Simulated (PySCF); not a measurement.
# C2H4F2S: NMR shielding calculation

C2H4F2S, SMILES FC(F)CS, computed with GIAO KT3/pcSseg-2 NMR shielding, non-relativistic, gas phase (PySCF 2.14.0).

The geometry comes from this level: PBE0-D3(BJ)/def2-SVP. Figures and captions count atoms from 1; the log counts them from 0 in places.

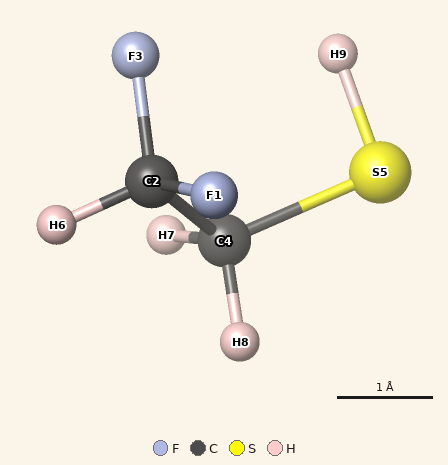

**Figure 1.** The input geometry (ball-and-stick view, seen at a tilt; atoms are numbered from 1 in the order of the input).

### Input file
```
{"job": {"xc": "KT3", "basis": "pcSseg-2", "kind": "nmr", "pop": false}, "charge": 0, "multiplicity": 1}
F     -1.105848     0.792985     1.248581
C     -0.855651     0.373509    -0.004703
F     -0.457486     1.444882    -0.731852
C      0.214853    -0.691836    -0.024908
S      1.811232    -0.150603     0.638276
H     -1.801398     0.000854    -0.440649
H      0.322986    -1.069783    -1.052812
H     -0.111347    -1.531672     0.605688
H      1.996221     0.837658    -0.262799
```

The first line tells a small driver script what to run in PySCF; the rest is the geometry in Å.

Machine: 1 CPU thread, shared host.

Run as:
```bash
OMP_NUM_THREADS=1 python <driver script> task.json out
```

### What the program printed
```
coarse grid: 8448 points
cycle   1  E = -682.9170419800  dE =  5.231e-01  |g| = 8.734e-01  |ddm| = 1.984e+00
cycle   2  E = -682.6330742391  dE =  2.840e-01  |g| = 1.606e+00  |ddm| = 1.428e+00
cycle   3  E = -683.0316818002  dE = -3.986e-01  |g| = 1.197e-01  |ddm| = 1.005e+00
cycle   4  E = -683.0340754619  dE = -2.394e-03  |g| = 6.089e-02  |ddm| = 1.329e-01
cycle   5  E = -683.0349347411  dE = -8.593e-04  |g| = 1.816e-02  |ddm| = 6.133e-02
cycle   6  E = -683.0350119934  dE = -7.725e-05  |g| = 3.801e-03  |ddm| = 2.235e-02
cycle   7  E = -683.0350153516  dE = -3.358e-06  |g| = 1.172e-03  |ddm| = 5.284e-03
final grid: 78864 points
cycle   8  E = -683.0530952001  dE = -3.444e-04  |g| = 2.526e-02  |ddm| = 9.402e-02
cycle   9  E = -683.0529088275  dE =  1.864e-04  |g| = 4.276e-02  |ddm| = 2.999e-02
cycle  10  E = -683.0531755377  dE = -2.667e-04  |g| = 2.890e-03  |ddm| = 2.069e-02
cycle  11  E = -683.0531766837  dE = -1.146e-06  |g| = 1.448e-03  |ddm| = 3.308e-03
cycle  12  E = -683.0531772157  dE = -5.320e-07  |g| = 2.053e-04  |ddm| = 1.525e-03
cycle  13  E = -683.0531772230  dE = -7.289e-09  |g| = 9.511e-05  |ddm| = 2.335e-04
cycle  14  E = -683.0531772251  dE = -2.056e-09  |g| = 1.273e-05  |ddm| = 7.143e-05
cycle  15  E = -683.0531772251  dE = -3.354e-11  |g| = 3.658e-06  |ddm| = 2.178e-05
```

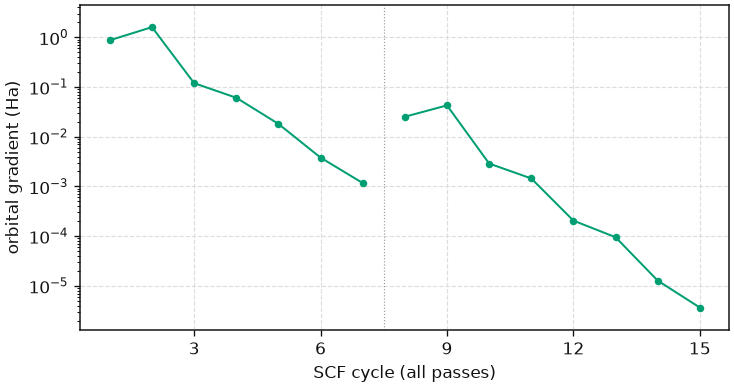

**Figure 2.** Convergence of the self-consistent field: orbital gradient against the SCF cycle. The dotted line marks the change from a coarse to the final integration grid. The first 7 cycles use a coarse grid, the final grid takes over at cycle 8, and the field converges after 15 cycles in all.

```
converged SCF energy = -683.0531772251

GIAO shielding tensors (ppm)
atom      isotropic    diamagn.    paramagn.     s11        s22        s33       span
  0 F      298.581     469.131    -170.550    188.014    312.605    395.124    207.109
  1 C       63.847     237.244    -173.397     40.933     66.319     84.291     43.358
  2 F      299.814     471.437    -171.623    189.843    314.687    394.912    205.069
  3 C      144.993     244.802     -99.809    126.830    142.985    165.164     38.334
  4 S      643.528    1056.530    -413.002    515.392    582.336    832.856    317.464
  5 H       25.262      28.579      -3.317     22.917     23.597     29.273      6.356
  6 H       28.181      30.014      -1.833     22.422     27.195     34.926     12.504
  7 H       28.917      29.662      -0.745     24.307     27.333     35.112     10.805
  8 H       29.486      30.504      -1.018     21.995     28.320     38.142     16.147
```

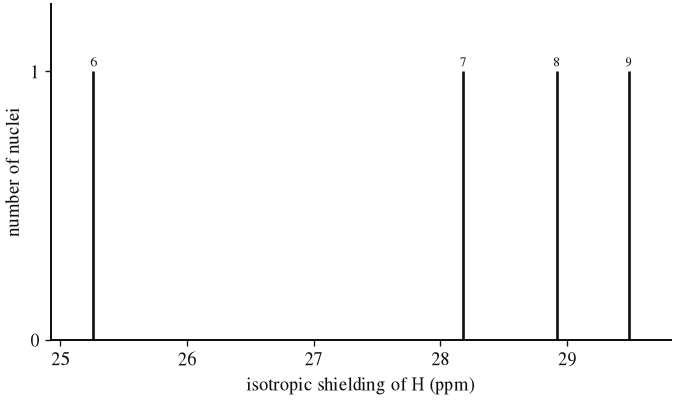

**Figure 3.** Isotropic shieldings of the hydrogen nuclei in this fixed geometry, labelled by atom number; shielding grows to the right, so chemical shift grows to the left. The least shielded is H6 (25.3 ppm), the most shielded H9 (29.5 ppm).

### Key numbers

| quantity | value |
| --- | --- |
| outcome | converged |
| total energy | −683.053177 hartree |
| HOMO | −6.02 eV |
| LUMO | −0.78 eV |
| dipole moment | 2.31 D |
| isotropic shielding, F | 298.6 to 299.8 ppm |
| isotropic shielding, C | 63.8 to 145.0 ppm |
| isotropic shielding, S | 643.5 ppm |
| isotropic shielding, H | 25.3 to 29.5 ppm |
| wall time | 27 s |
| peak memory | 0.98 GiB |

Hardware: one thread of Arm Neoverse V2. The machine was shared with other jobs.
